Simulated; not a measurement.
# Y/SnS2/Y: the effect of an inserted layer, part 6 of 6

The clean Y/SnS2/Y junction against two with a changed interface. Both electrodes are Y hcp(0001); the barrier is SnS2 1T layers (two layers in the relaxed core). In the first transport cell, after relaxation, the nearest pair of electrode and barrier is Y–S at 2.57 Å, along the normal, at the lower face and Y–S at 2.57 Å, along the normal, at the upper one. Added layers are forced onto the same net, whatever their own spacing. All share a net of side 3.68 Å, which strains the lower electrode by +0.5 % and the barrier by +0.0 %, against typed lattice constants near PBE's. The first steps treat the bulk electrodes alone.

PBE+D3(BJ) DFT, plane waves, PAW files (the session's first sound run).

So far, transmission at the Fermi level (a spin, zone mean): step 4 (T(E) of the junction, inserted clean, atomic planes in the barrier 6) 0.267; step 5 (conductance on a fine mesh, inserted clean, atomic planes in the barrier 6) 0.297; step 7 (transmission over a wide range of energy, inserted 1 monolayer of Ag at the …) 0.0600; step 8 (conductance, inserted 1 monolayer of Ag at the left face, gap between the …) 0.0744.

### 9. Relaxation, 15 atoms, inserted 1 monolayer of Ru at the left face

This step: PBE+D3(BJ) DFT, plane waves, PAW files.

System of this step: Y/1 monolayer of Ru/SnS2/Y. The cell holds 15 atoms: 8 Y, 1 Ru, 4 S and 2 Sn. Cell: a = 3.680 Å, b = 3.680 Å, c = 50.272 Å, α = 90.0°, β = 90.0°, γ = 120.0°. Vacuum lies along c.

The new interface needs a relaxation of its own, since bond lengths at the faces set the dipole and the overlap. A short slab in vacuum serves: only the barrier and the layers next to it are taken over, and later cells can add or drop layers in the barrier's middle. The dipole correction removes the field that unlike faces would set up across the vacuum. Dispersion is added because the sheets are held by van der Waals forces.

Contents of input.yaml:

```yaml
crystal:
  lattice:
    - [3.68, 0.0, 0.0]
    - [-1.84, 3.1869734859, 0.0]
    - [0.0, 0.0, 50.2721364558]
  atoms:
    - { symbol: "Y", position: [0.33333333, 0.66666667, 0.1591338774] }
    - { symbol: "Y", position: [0.0, 0.0, 0.215311234] }
    - { symbol: "Y", position: [0.33333333, 0.66666667, 0.2714885907] }
    - { symbol: "Y", position: [0.0, 0.0, 0.3276659473] }
    - { symbol: Ru, position: [0.33333333, 0.66666667, 0.3807212224] }
    - { symbol: S, position: [0.66666667, 0.33333333, 0.4384072529] }
    - { symbol: Sn, position: [0.33333333, 0.66666667, 0.4678470203] }
    - { symbol: S, position: [0.0, 0.0, 0.4972867876] }
    - { symbol: S, position: [0.66666667, 0.33333333, 0.5557684875] }
    - { symbol: Sn, position: [0.33333333, 0.66666667, 0.5852082548] }
    - { symbol: S, position: [0.0, 0.0, 0.6146480222] }
    - { symbol: "Y", position: [0.0, 0.0, 0.6723340527] }
    - { symbol: "Y", position: [0.33333333, 0.66666667, 0.7285114093] }
    - { symbol: "Y", position: [0.0, 0.0, 0.784688766] }
    - { symbol: "Y", position: [0.33333333, 0.66666667, 0.8408661226] }
kpoints:
  mp_grid: { grid: [8, 8, 1] }
scf:
  occupations: { method: fermi_dirac, width: 0.1 }
  max_iter: 150
hamiltonian:
  xc: pbe
  dispersion: d3bj
efield:
  axis: 3
  dipole_correction: true
relax:
  f_tol: 0.04
  max_steps: 60
output:
  forces: true
```

Started as:

```
> dft run input.yaml --threads 4 --pin off --max-ram 10240MiB --backend cpu --events-out ev --progress --plain --runs-dir out
```

Numbers of over 12 decimals in the logs are rounded to 6 here.

What it wrote:

```text
[...]
Crystal: 15 atoms, lattice volume = 589.595 Å³
Basis set: ecut = 420 eV, 11497 PW (Γ), exchange–correlation on 50×50×720 points (8 copies of the dense FFT grid, shifted against one another)
Bands: 94, of which v1, the nominal top of the filled ones, is band 78 counted from 1 (77 counted from 0)
Symmetry: 6 space group operations
[...]
- { symbol: Sn, position: [0.333333, 0.666667, 0.573378] }
    - { symbol: S, position: [1.6870971517260458e-17, -1.2335811476632908e-17, 0.606251] }
    - { symbol: Y, position: [7.142733357071891e-18, -1.233581147663292e-17, 0.657523] }
    - { symbol: Y, position: [0.333333, 0.666667, 0.713406] }
    - { symbol: Y, position: [5.9133920995212386e-18, -1.233581147663292e-17, 0.769067] }
    - { symbol: Y, position: [0.333333, 0.666667, 0.823324] }
[key lines of the parts left out:]
SCF converged after 4 iterations
Free energy (F): -52329.571075 eV
Fermi energy:    5.557686 eV
Dipole field:    D = 0.000213 V/Å  (p = 0.000693 e·Å, saw-weighted, corrected)
Work function:   Φ+ = 3.3391 eV   Φ− = 3.3499 eV
```

The job ended after 4.5 min (4 threads of Arm Neoverse V2, shared host; peak memory 1.6 GiB).

Step by step (22 of 28):

| step | energy less that of the first step (eV) | largest force component (eV/Å) |
| --- | --- | --- |
| 1 | 0.0000 | 2.2971 |
| 2 | -0.8872 | 2.3129 |
| 4 | -1.7589 | 0.9134 |
| 5 | -1.9516 | 0.3711 |
| 6 | -2.1037 | 0.5289 |
| 7 | -2.2901 | 0.6577 |
| 9 | -2.4710 | 0.9446 |
| 10 | -2.3728 | 0.6622 |
| 11 | -2.5241 | 0.5426 |
| 13 | -2.3740 | 0.5542 |
| 14 | -2.5027 | 5.1888 |
| 15 | -2.5306 | 0.4880 |
| 16 | -2.5496 | 0.2533 |
| 18 | -2.5998 | 0.0711 |
| 19 | -2.6258 | 0.3507 |
| 20 | -2.6518 | 0.5527 |
| 22 | -2.6905 | 0.1742 |
| 23 | -2.6952 | 0.1938 |
| 24 | -2.6898 | 1.5033 |
| 25 | -2.6957 | 0.1933 |
| 27 | -2.6962 | 0.0185 |
| 28 | -2.6962 | 0.0185 |

Relaxation steps 9, 10, 12, 13, 14, 24 were tried and not accepted.

The run keeps the 6 symmetry operations that it works with, so distortions that break them were not tested.

The atoms that moved most (Å):

| atom | dx | dy | dz | length |
| --- | --- | --- | --- | --- |
| Y1 | 0.000 | 0.000 | 1.507 | 1.507 |
| Y4 | 0.000 | 0.000 | 1.418 | 1.418 |
| Y2 | 0.000 | 0.000 | 1.413 | 1.413 |
| Y3 | 0.000 | 0.000 | 1.356 | 1.356 |
| Y15 | 0.000 | 0.000 | -0.882 | 0.882 |
| Y14 | 0.000 | 0.000 | -0.785 | 0.785 |
| Y13 | 0.000 | 0.000 | -0.759 | 0.759 |
| Y12 | 0.000 | 0.000 | -0.745 | 0.745 |

The relaxed structure:

```xyz
15
Lattice="3.6800 0.0000 0.0000 -1.8400 3.1870 0.0000 0.0000 0.0000 50.2721" Properties=species:S:1:pos:R:3
Y     0.0000    2.1246    9.5070
Y     0.0000    0.0000   12.2373
Y     0.0000    2.1246   15.0046
Y     0.0000    0.0000   17.8906
Ru    0.0000    2.1246   19.5846
S     1.8400    1.0623   21.4270
Sn    0.0000    2.1246   23.1382
S     0.0000    0.0000   24.6157
S     1.8400    1.0623   27.3664
Sn    0.0000    2.1246   28.8249
S     0.0000    0.0000   30.4775
Y     0.0000    0.0000   33.0551
Y     0.0000    2.1246   35.8644
Y     0.0000    0.0000   38.6627
Y     0.0000    2.1246   41.3902
```

The largest force component on a free atom ends at 0.018 eV/Å. At one or more of this run's solves the program warned of density in the dipole ramp over its bound, where dipole, forces and levels can be off.

### 10. The open system: T(E), inserted 1 monolayer of Ru at the left face, gap between the electrodes 15.16 Å

This step: PBE DFT, plane waves, PAW files; ballistic transmission by layer matching between semi-infinite leads.

System of this step: Y/1 monolayer of Ru/SnS2/Y. The cell holds 29 atoms: 22 Y, 1 Ru, 4 S and 2 Sn. Cell: a = 3.680 Å, b = 3.680 Å, c = 84.863 Å, α = 90.0°, β = 90.0°, γ = 120.0°. Regions: left electrode, 11 atoms (11 Y); barrier, 7 atoms (1 Ru, 4 S and 2 Sn); right electrode, 11 atoms (11 Y). Vacuum lies along c.

A wide window again for the changed junction, to set beside the clean one.

Contents of input.yaml:

```yaml
crystal:
  lattice:
    - [3.68, 0.0, 0.0]
    - [-1.84, 3.1869734859, 0.0]
    - [0.0, 0.0, 84.8633109767]
  atoms:
    - { symbol: "Y", position: [0.0, 0.0, 0.0824855868] }
    - { symbol: "Y", position: [0.33333333, 0.66666667, 0.1152202582] }
    - { symbol: "Y", position: [0.0, 0.0, 0.1479549296] }
    - { symbol: "Y", position: [0.33333333, 0.66666667, 0.1806896011] }
    - { symbol: "Y", position: [0.0, 0.0, 0.2134242725] }
    - { symbol: "Y", position: [0.33333333, 0.66666667, 0.246158944] }
    - { symbol: "Y", position: [0.0, 0.0, 0.2788936154] }
    - { symbol: "Y", position: [0.33333333, 0.66666667, 0.3116282869] }
    - { symbol: "Y", position: [0.0, 0.0, 0.3443629583] }
    - { symbol: "Y", position: [0.33333333, 0.66666667, 0.3770976297] }
    - { symbol: "Y", position: [0.0, 0.0, 0.4111046305] }
    - { symbol: Ru, position: [0.33333333, 0.66666667, 0.4310659576] }
    - { symbol: S, position: [0.66666667, 0.33333333, 0.4527765856] }
    - { symbol: Sn, position: [0.33333333, 0.66666667, 0.4729406233] }
    - { symbol: S, position: [0.0, 0.0, 0.4903513544] }
    - { symbol: S, position: [0.66666667, 0.33333333, 0.5227639455] }
    - { symbol: Sn, position: [0.33333333, 0.66666667, 0.5399514655] }
    - { symbol: S, position: [0.0, 0.0, 0.5594251516] }
    - { symbol: "Y", position: [0.0, 0.0, 0.5897980299] }
    - { symbol: "Y", position: [0.33333333, 0.66666667, 0.6229023703] }
    - { symbol: "Y", position: [0.0, 0.0, 0.6556370417] }
    - { symbol: "Y", position: [0.33333333, 0.66666667, 0.6883717131] }
    - { symbol: "Y", position: [0.0, 0.0, 0.7211063846] }
    - { symbol: "Y", position: [0.33333333, 0.66666667, 0.753841056] }
    - { symbol: "Y", position: [0.0, 0.0, 0.7865757275] }
    - { symbol: "Y", position: [0.33333333, 0.66666667, 0.8193103989] }
    - { symbol: "Y", position: [0.0, 0.0, 0.8520450704] }
    - { symbol: "Y", position: [0.33333333, 0.66666667, 0.8847797418] }
    - { symbol: "Y", position: [0.0, 0.0, 0.9175144132] }
kpoints:
  mp_grid: { grid: [8, 8, 1] }
scf:
  occupations: { method: fermi_dirac, width: 0.1 }
  max_iter: 150
hamiltonian:
  xc: pbe
output:
  transmission:
    kmesh: [12, 12]
    e_range: [-4, 2]
    de: 0.1
    leads: [[4, 6], [23, 25]]
  dos: { projected: true, e_range: [-6, 5], de: 0.05 }
  write_potential: true
  write_density: true
  volumetric_format: npy
```

What it wrote:

```text
[...]
Crystal: 29 atoms, lattice volume = 995.282 Å³
Basis set: ecut = 420 eV, 19495 PW (Γ)
Bands: 186, of which v1, the nominal top of the filled ones, is band 155 counted from 1 (154 counted from 0)
Symmetry: 6 space group operations
[...]
k-points: 10 of 64 (time reversal used)
[...]
--- Transmission ---
  basis      : 109 plane waves across, 84 finite elements along
  points     : 19, standing for a mesh of 12 x 12
[...]
channels       : 1.541667e0 a spin
[...]
slowest decay  : 0.1570 /Å at (0.1667, 0.0000)
[...]
channels       : 1.541667e0 a spin
[...]
slowest decay  : 0.1572 /Å at (0.1667, 0.0000)
  junction   : crystal 0 to crystal 1, 20.20 to 60.50 Å
    transmission   : 1.582111e-1 a spin
[...]
[key lines of the parts left out:]
SCF converged after 12 iterations
Free energy (F): -106206.182436 eV
Fermi energy:    7.776056 eV
```

Wall time 3.5 min (4 threads); peak memory 4.5 GiB; 12 min of CPU time.

At the Fermi level the transmission is 0.16, as a zone mean for one spin on this coarse mesh. In the worse lead the potential repeats within 76 meV, which the program flags as too much for a lead, so G carries that doubt.

### 11. Conductance, inserted 1 monolayer of Ru at the left face, gap between the electrodes 15.16 Å

The conductance of the changed junction, on the mesh and energies of the first conductance run.

input.yaml, as its differences from that of step 10:

```diff
@@ -44,9 +44,5 @@
   transmission:
-    kmesh: [12, 12]
-    e_range: [-4, 2]
-    de: 0.1
+    kmesh: [30, 30]
+    e_range: [-0.26, 0.27]
+    de: 0.0375
     leads: [[4, 6], [23, 25]]
-  dos: { projected: true, e_range: [-6, 5], de: 0.05 }
-  write_potential: true
-  write_density: true
-  volumetric_format: npy
```

What it wrote:

```text
[...]
Crystal: 29 atoms, lattice volume = 995.282 Å³
Basis set: ecut = 420 eV, 19495 PW (Γ)
Bands: 186, of which v1, the nominal top of the filled ones, is band 155 counted from 1 (154 counted from 0)
Symmetry: 6 space group operations
[...]
k-points: 10 of 64 (time reversal used)
[...]
channels       : 1.513333e0 a spin
[...]
slowest decay  : 0.0427 /Å at (0.1667, 0.0667)
[...]
filled         : 5.1 meV under the level at which it is neutral
    channels       : 1.513333e0 a spin
[...]
slowest decay  : 0.0436 /Å at (0.1667, 0.0667)
  junction   : crystal 0 to crystal 1, 20.20 to 60.50 Å
    transmission   : 1.465996e-1 a spin
[...]
resistance     : 8.9208e-3 Ω µm² beyond half of each lead's own
[key lines of the parts left out:]
SCF converged after 12 iterations
Free energy (F): -106206.182436 eV
Fermi energy:    7.776056 eV
```

It took 11 min on 4 threads; peak memory 4 GiB; 25 min of CPU time.

G = 1.0e14 S/m² (1/G = 0.00993 Ω µm²), 0.52 times the clean junction, a change inside the error estimates. The largest error estimate is 111 %, from the leads' potential steps. In the worse lead the potential repeats within 76 meV, which the program flags as too much for a lead, so G carries that doubt.

### 12. The runs side by side

This step: Conductance with and without an inserted layer.

No new run: the results side by side.

Ladder, by row:

| level | run | G (S/m²) | resistance beyond half of each lead's own (Ω µm²) | core seconds |
| --- | --- | --- | --- | --- |
| clean | converged | 1.94e14 | 0.004136 | 1317 |
| 1 monolayer of Ag at the left face | converged | 5.00e13 | 0.01898 | 1536 |
| 1 monolayer of Ru at the left face | converged | 1.01e14 | 0.008921 | 1525 |

### 13. A check of the settings

This step: PBE DFT, plane waves, PAW files; ballistic transmission by layer matching between semi-infinite leads; changed: output.transmission.e_range = [-80, 80], output.transmission.de = 5.

System of this step: Y/SnS2/Y. The cell holds 28 atoms: 22 Y, 4 S and 2 Sn. Its edges and angles: a = 3.680 Å, b = 3.680 Å, c = 83.807 Å, α = 90.0°, β = 90.0°, γ = 120.0°. Regions: left electrode, 11 atoms (11 Y); barrier, 6 atoms (4 S and 2 Sn); right electrode, 11 atoms (11 Y). Vacuum lies along c.

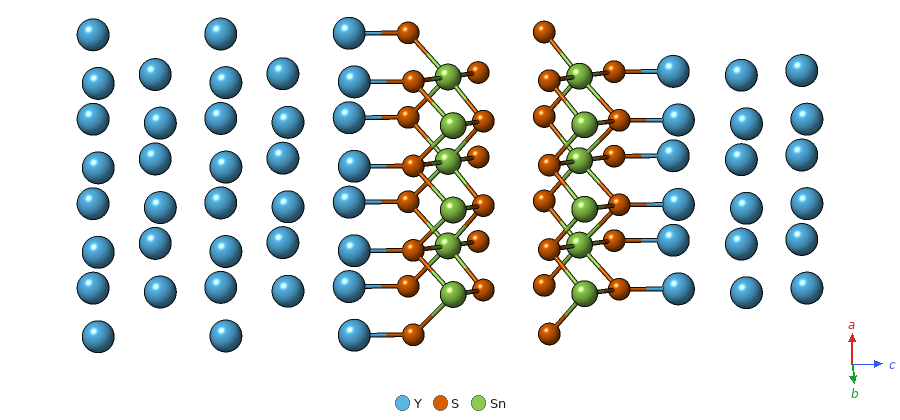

The cell of this step (yttrium blue, sulfur orange, tin green). Drawn is a stretch of 31 Å of the 70 Å that the atoms span along c, seen along the normal of the ac plane, with neighbouring cells across it.

This run repeats an earlier one, its twin (the spectrum run, 6 atomic planes between the electrodes, clean), with two settings changed (output.transmission.e_range, output.transmission.de; files written aside). The setting was drawn as a possible misstep, on purpose. Where the input is shown as a difference, that is against the step before, not the twin.

Contents of input.yaml:

```yaml
crystal:
  lattice:
    - [3.68, 0.0, 0.0]
    - [-1.84, 3.1869734859, 0.0]
    - [0.0, 0.0, 83.8067918871]
  atoms:
    - { symbol: "Y", position: [0.0, 0.0, 0.0835254499] }
    - { symbol: "Y", position: [0.33333333, 0.66666667, 0.1166727944] }
    - { symbol: "Y", position: [0.0, 0.0, 0.1498201389] }
    - { symbol: "Y", position: [0.33333333, 0.66666667, 0.1829674834] }
    - { symbol: "Y", position: [0.0, 0.0, 0.2161148279] }
    - { symbol: "Y", position: [0.33333333, 0.66666667, 0.2492621725] }
    - { symbol: "Y", position: [0.0, 0.0, 0.282409517] }
    - { symbol: "Y", position: [0.33333333, 0.66666667, 0.3155568615] }
    - { symbol: "Y", position: [0.0, 0.0, 0.348704206] }
    - { symbol: "Y", position: [0.33333333, 0.66666667, 0.3818515505] }
    - { symbol: "Y", position: [0.0, 0.0, 0.4153917222] }
    - { symbol: S, position: [0.0, 0.0, 0.4460522995] }
    - { symbol: Sn, position: [0.66666667, 0.33333333, 0.4658432412] }
    - { symbol: S, position: [0.33333333, 0.66666667, 0.4832811072] }
    - { symbol: S, position: [0.0, 0.0, 0.516671631] }
    - { symbol: Sn, position: [0.66666667, 0.33333333, 0.5341125635] }
    - { symbol: S, position: [0.33333333, 0.66666667, 0.5538588086] }
    - { symbol: "Y", position: [0.33333333, 0.66666667, 0.5845773805] }
    - { symbol: "Y", position: [0.66666667, 0.33333333, 0.6181484495] }
    - { symbol: "Y", position: [0.33333333, 0.66666667, 0.651295794] }
    - { symbol: "Y", position: [0.66666667, 0.33333333, 0.6844431385] }
    - { symbol: "Y", position: [0.33333333, 0.66666667, 0.717590483] }
    - { symbol: "Y", position: [0.66666667, 0.33333333, 0.7507378275] }
    - { symbol: "Y", position: [0.33333333, 0.66666667, 0.7838851721] }
    - { symbol: "Y", position: [0.66666667, 0.33333333, 0.8170325166] }
    - { symbol: "Y", position: [0.33333333, 0.66666667, 0.8501798611] }
    - { symbol: "Y", position: [0.66666667, 0.33333333, 0.8833272056] }
    - { symbol: "Y", position: [0.33333333, 0.66666667, 0.9164745501] }
kpoints:
  mp_grid: { grid: [8, 8, 1] }
scf:
  occupations: { method: fermi_dirac, width: 0.1 }
  max_iter: 150
hamiltonian:
  xc: pbe
output:
  transmission:
    kmesh: [12, 12]
    e_range: [-80, 80]
    de: 5
    leads: [[4, 6], [22, 24]]
  dos: { projected: true, e_range: [-6, 5], de: 0.05 }
  write_potential: true
  write_density: true
  volumetric_format: npy
```

What it wrote:

```text
Error: inconsistent input (output.transmission.e_range, basis.ecutwfc): energies over 52 eV from the Fermi level are not served at this cutoff: ask for nearer ones, or raise it
```

Wall time 0.03 s (4 threads); peak memory 0.086 GiB.

The input was rejected at the start.

The program's message: “Error: inconsistent input (output.transmission.e_range, basis.ecutwfc): energies over 52 eV from the Fermi level are not served at this cutoff: ask for nearer ones, or raise it”

The change that led to it: output.transmission.e_range = [-80, 80] and output.transmission.de = 5.

### 14. Outcome

| Property | Result |
| --- | --- |
| conductance, clean | 1.9e14 S/m² |
| conductance, 1 monolayer of Ag at the left face | 5.0e13 S/m² |
| conductance, 1 monolayer of Ru at the left face | 1.0e14 S/m² |

What this shows: With 1 monolayer of Ag at the left face the conductance is 0.26 times that of the clean junction. With 1 monolayer of Ru at the left face the conductance is 0.52 times that of the clean junction, a change inside the error estimates. The program's largest error estimate on these conductances is 111 %, from the leads' potential steps, in the run that gave 1.0e14 S/m², so that value may be off by a large factor, and what is derived from it shares the doubt. In 2 of these 3 runs a lead's potential steps by more than 25 meV, which the program flags as too much. No spin-orbit coupling, phonons, disorder or image charges enter; the interfaces are ordered, one cell wide and lattice-matched by strain. Semilocal gaps are too small, which can bring a band edge of the barrier nearer to the Fermi level than it is.

[Logs are printed without paths, hosts, clocks, repeated set-up lines and the standing remarks that a program may print on its own settings, such as how far it seeks lower states.]

[Hosts, paths, dates, database ids (printed as entryN), source tags and the programs' standing remarks are cut or masked in the printed files.]
